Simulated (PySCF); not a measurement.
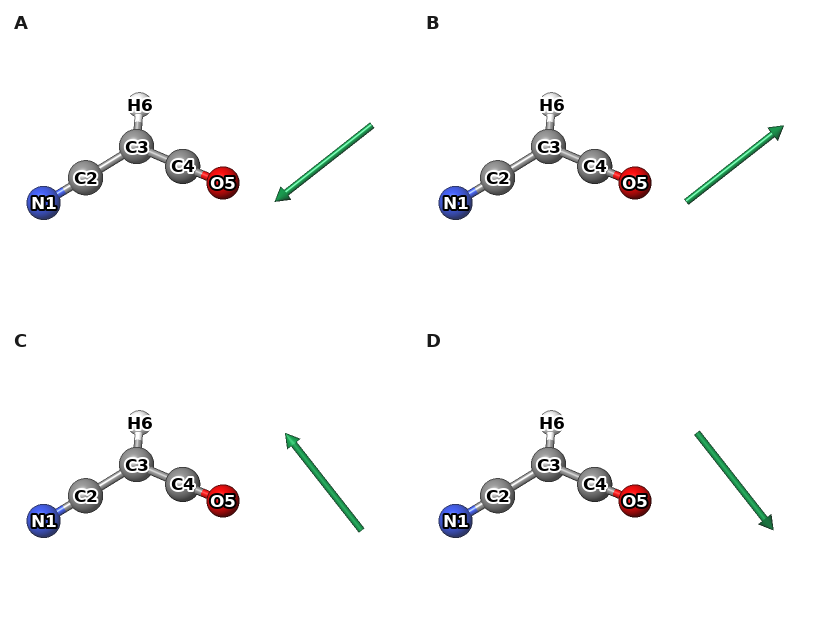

The same molecule four times, each with an arrow. The geometry was computed by an optimisation with PBE0-D3(BJ)/def2-SVP. No frequency run is at hand to confirm it as a minimum. Method: LDA/pcSseg-2, gas phase (PySCF 2.14.0).

Question: Which arrow points along the dipole moment, from the negative to the positive end?

Answer: B. The dipole moment is 3.77 D; it points from the side of N1 to the side of O5 (the outermost atoms at the two ends).

Timing: the LDA/pcSseg-2 NMR shielding run behind this (6 atoms in its input) took 12 s on one thread (processor not recorded).
